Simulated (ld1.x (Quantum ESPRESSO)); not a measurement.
# Sm: generating and testing a TM potential

Task: generate the file, and judge it by its errors in other configurations, its logarithmic derivatives, its ghosts and its cutoff.

Program: ld1.x (Quantum ESPRESSO) 7.5. Reference atom: LDA (PW92), scalar-relativistic, spherical and spin-unpolarised. All values are calculated.

**1. Starting point**

The settings as typed:

| Property | Result |
| --- | --- |
| element | samarium (Sm, Z = 62) |
| type | norm-conserving Troullier–Martins (Kleinman–Bylander form) |
| frozen core | [Xe] |
| valence charge | 8 |
| reference configuration | 4f6 5d0 6s2 6p0 |
| partial waves | 6s (bound): rc 3.50 bohr; 6p (bound, empty): rc 4.05 bohr; 5d (bound, empty): rc 3.80 bohr; 4f (bound): rc 0.95 bohr |
| local potential | the f channel |
| core correction | Bessel-smoothed model core inside 0.85 bohr |

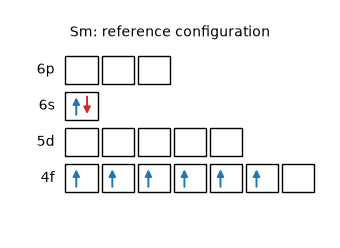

The outer shells as boxes. The arrows follow Hund's rule for the drawing; the calculation itself is spin-unpolarised.

The nodes and maxima of the atom's own shells, from an earlier all-electron run, set the scale for the radii.

All-electron outer shells of the reference configuration (LDA (PW92), scalar-relativistic, ld1.x):

```csv
shell,level (eV),outermost node (bohr),outermost maximum (bohr)
5s,-43.39,0.69,1.27
5p,-23.32,0.74,1.43
6s,-3.72,1.70,3.62
4f,-2.67,–,0.61
5d,-1.83,0.84,2.19
6p,-1.25,2.06,4.94
```

**2. Generation**

The input, Sm.in:

```
 &input
   title='Sm', zed=62., rel=1, dft='PW', iswitch=3,
   config='[Xe] 4f6 5d0 6s2 6p0',
   nld=4, rlderiv=4.40, eminld=-2.0, emaxld=5.0, deld=0.02
 /
 &inputp
   pseudotype=2, tm=.true., lloc=3,
   nlcc=.true., new_core_ps=.true., rcore=0.85,
   file_pseudopw='Sm.UPF', file_wfcaegen='ae.wfc', file_wfcncgen='nc.wfc', file_beta='beta', file_chi='chi'
 /
4
6S  1  0   2.00   0.00  3.50  3.50  0.0
6P  2  1   0.00   0.00  4.05  4.05  0.0
5D  3  2   0.00   0.00  3.80  3.80  0.0
4F  4  3   6.00   0.00  0.95  0.95  0.0
 &test
   configts(1)='4f6 5d0 6s2 6p0'
 /
```

Command:

```
ld1.x < Sm.in > Sm.out
```

The output, Sm.out (without the banner and most projector matrices):

```text
     Program LD1 v.7.5
     --------------------------- All-electron run ----------------------------

     Sm
     scalar relativistic calculation

     atomic number is 62.00
     dft =PW   lsd =0 sic =0 latt =0  beta=0.20 tr2=1.0E-14
     Exchange-correlation= PW
                           (   1   4   0   0   0   0   0)
     mesh =1259 r(mesh) =  99.27220 a.u. xmin = -7.00 dx = 0.01250
     1 Ry =  13.60569312 eV, c = 137.03599908

     n l     nl                  e(Ry)          e(Ha)          e(eV)
     1 0     1S 1( 2.00)     -3427.6027     -1713.8014    -46634.9109
     2 0     2S 1( 2.00)      -560.1818      -280.0909     -7621.6614
     2 1     2P 1( 6.00)      -499.9238      -249.9619     -6801.8101
     3 0     3S 1( 2.00)      -122.6938       -61.3469     -1669.3342
     3 1     3P 1( 6.00)      -103.8567       -51.9284     -1413.0428
     4 0     4S 1( 2.00)       -24.3427       -12.1714      -331.1996
     4 1     4P 1( 6.00)       -18.1484        -9.0742      -246.9209
     3 2     3D 1(10.00)       -78.2968       -39.1484     -1065.2823
     5 0     5S 1( 2.00)        -3.1893        -1.5947       -43.3931
     5 1     5P 1( 6.00)        -1.7142        -0.8571       -23.3234
     4 2     4D 1(10.00)        -9.4573        -4.7287      -128.6736
     4 3     4F 1( 6.00)        -0.1960        -0.0980        -2.6673
     5 2     5D 1( 0.00)        -0.1347        -0.0674        -1.8328
     6 0     6S 1( 2.00)        -0.2735        -0.1368        -3.7214
     6 1     6P 1( 0.00)        -0.0922        -0.0461        -1.2550

     final scf error:  6.2E-15 reached in  29 iterations

     Etot =  -20839.994721 Ry,  -10419.997361 Ha, -283542.572859 eV

     Ekin =   22272.829290 Ry,   11136.414645 Ha,  303037.280302 eV
     Encl =  -50748.692257 Ry,  -25374.346129 Ha, -690471.133245 eV
     Eh   =    8091.892247 Ry,    4045.946123 Ha,  110095.802692 eV
     Exc  =    -456.024001 Ry,    -228.012000 Ha,   -6204.522608 eV

     normalization and overlap integrals

     s(1S/1S) =  1.000000  <r> =   0.0228  <r2> =    0.0007  r(max) =   0.0144
     s(2S/2S) =  1.000000  <r> =   0.0971  <r2> =    0.0111  r(max) =   0.0819
     s(2P/2P) =  1.000000  <r> =   0.0855  <r2> =    0.0089  r(max) =   0.0662
     s(3S/3S) =  1.000000  <r> =   0.2552  <r2> =    0.0744  r(max) =   0.2341
     s(3P/3P) =  1.000000  <r> =   0.2535  <r2> =    0.0745  r(max) =   0.2283
     s(4S/4S) =  1.000000  <r> =   0.5794  <r2> =    0.3791  r(max) =   0.5408
     s(4P/4P) =  1.000000  <r> =   0.6136  <r2> =    0.4284  r(max) =   0.5615
     s(3D/3D) =  1.000000  <r> =   0.2311  <r2> =    0.0628  r(max) =   0.1869
     s(5S/5S) =  1.000000  <r> =   1.4085  <r2> =    2.2350  r(max) =   1.2654
     s(5P/5P) =  1.000000  <r> =   1.6629  <r2> =    3.1514  r(max) =   1.4339
     s(4D/4D) =  1.000000  <r> =   0.6710  <r2> =    0.5229  r(max) =   0.5903
     s(4F/4F) =  1.000001  <r> =   1.0180  <r2> =    1.4665  r(max) =   0.6129
     s(5D/5D) =  1.000000  <r> =   3.2915  <r2> =   13.5869  r(max) =   2.1932
     s(6S/6S) =  1.000000  <r> =   4.2610  <r2> =   20.6451  r(max) =   3.6160
     s(6P/6P) =  1.000000  <r> =   5.9583  <r2> =   40.7716  r(max) =   4.9425

     ------------------------ End of All-electron run ------------------------

     --------------------- Generating NC pseudopotential ---------------------

      Generating local pot.: lloc=3, matching radius rcloc =   0.9500

      Computing core charge for nlcc:

       r > 0.86 : true rho core
      Core charge pseudized with two Bessel functions
      Integrated core pseudo-charge :  33.21

      Wfc   6S  rcut= 3.483  Using Troullier-Martins method

      Wfc   6P  rcut= 4.047  Using Troullier-Martins method

      Wfc   5D  rcut= 3.754  Using Troullier-Martins method

     ------------------- End of pseudopotential generation -------------------

     [... the all-electron block is printed once more ...]


     Computing logarithmic derivative in   4.38915
     Computing logarithmic derivative in   4.38915
     Computing the partial wave expansion
     R is outside the sphere for l=    0 j= 0.00
     R is outside the sphere for l=    1 j= 0.00
     R is outside the sphere for l=    2 j= 0.00
       no projector for channel:   3

     ---------------------- Testing the pseudopotential ----------------------

     Sm
     scalar relativistic calculation

     atomic number is 62.00   valence charge is  8.00
     dft =PW   lsd =0 sic =0 latt =0  beta=0.20 tr2=1.0E-14
     mesh =1259 r(mesh) =  99.27220 xmin = -7.00 dx = 0.01250

     n l     nl             e AE (Ry)        e PS (Ry)    De AE-PS (Ry)
     4 3     4F   1( 6.00)       -0.19604       -0.19587       -0.00017
     3 2     5D   1( 0.00)       -0.13471       -0.13471        0.00000
     1 0     6S   1( 2.00)       -0.27352       -0.27352        0.00000
     2 1     6P   1( 0.00)       -0.09224       -0.09224       -0.00000

     eps = 3.0E-15  iter = 18

     Etot =  -20839.994721 Ry,  -10419.997361 Ha, -283542.572859 eV
     Etotps =  -137.747252 Ry,     -68.873626 Ha,   -1874.146838 eV

     Ekin =     173.252411 Ry,      86.626206 Ha,    2357.219141 eV
     Encl =    -237.616248 Ry,    -118.808124 Ha,   -3232.933748 eV
     Ehrt =      40.737520 Ry,      20.368760 Ha,     554.262196 eV
     Ecxc =    -114.657354 Ry,     -57.328677 Ha,   -1559.992772 eV
     (Ecc =     -95.922394 Ry,     -47.961197 Ha,   -1305.090651 eV)
     Epseu=       0.536419 Ry,       0.268209 Ha,       7.298346 eV

     ---------------------- End of pseudopotential test ----------------------
```

Wall time 4.2 s (1 thread of Neoverse-V2, shared host). (Generation and the later configuration tests together.)

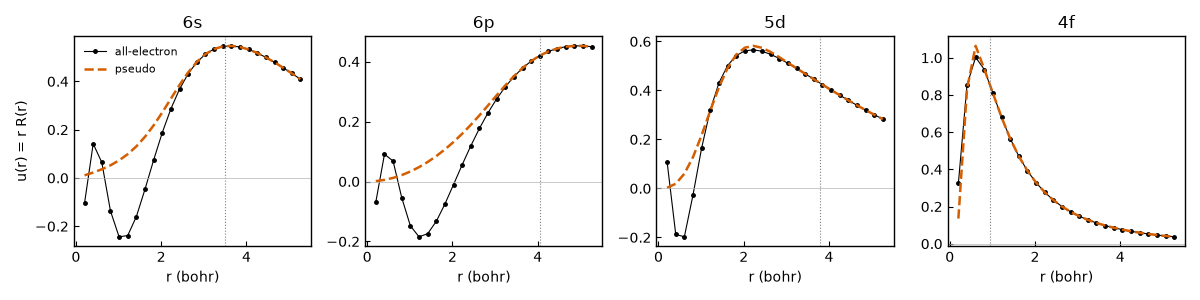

Bound waves of the atom and their pseudo partners (6s, 6p, 5d, 4f), with the matching radii dotted. The curves join 26 sampled radii, too few to resolve the innermost nodes.

[end of part 1 of 2]
